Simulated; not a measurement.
System: CHF$_{2}$Si (charge −1).

Input file:

```
crystal:
  periodic: [false, false, false]
  atoms:
    - {symbol: C, position_ang: [1.166105, 0.341041, -0.079563]}
    - {symbol: F, position_ang: [1.012738, 1.442863, -0.943242]}
    - {symbol: F, position_ang: [-1.433284, 0.530643, 0.841152]}
    - {symbol: Si, position_ang: [0.011381, -0.411489, 1.032656]}
    - {symbol: H, position_ang: [2.191840, -0.046588, -0.177822]}
basis:
  gaussian:
    orbitals: def2-TZVPD
hamiltonian:
  xc: {name: PBE0}
output: {forces: true, orbitals: {seedname: orbitals}}
total_charge: -1
```

Launched as:

```sh
dft run input.yaml --threads 1 --pin off --max-ram 2610MiB --events-out events.jsonl --progress --plain --runs-dir runs
```

Geometry: B3LYP-D3(BJ)/def2-SVPD.

All numbers below come from an electronic-structure code, isolated molecule in a Gaussian basis; Kohn-Sham density functional theory, functional PBE0.

Question: What will maps of the electron density and electron localisation function show?

Answer: C–F (1.41 Å): ρ at the midpoint is about 1.9 e/Å³, with its minimum of 1.5 e/Å³ about 0.5 Å from C; the ELF peaks at about 0.85 between the atoms, as expected for a polar covalent bond.
Si–F (1.74 Å): the density is about 0.84 e/Å³ at the midpoint; the ELF peaks at about 0.85 in the valence shell of F, 0.5 Å from its nucleus, and is about 0.50 at the midpoint.
C–Si (1.77 Å): ρ at the midpoint is about 1.1 e/Å³; the ELF peaks at about 0.95 between the atoms; a covalent bond.
C–H (1.10 Å): ρ at the midpoint is about 1.9 e/Å³; the ELF climbs to about 1 towards the hydrogen, as it does in any bond to H: an ordinary covalent bond to hydrogen.

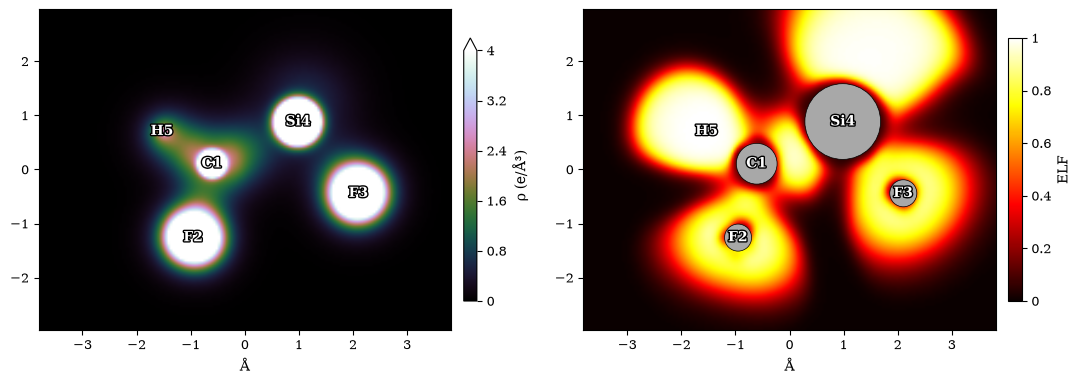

Computed electron density and electron localisation function on the molecular plane, in this order. Grey discs cover the atomic cores in the ELF map. 

Time and hardware: the run behind this (5 atoms in its input) took 5.4 s of wall time on one thread of Arm Neoverse V1. The host was shared with other jobs. The program was a development build.
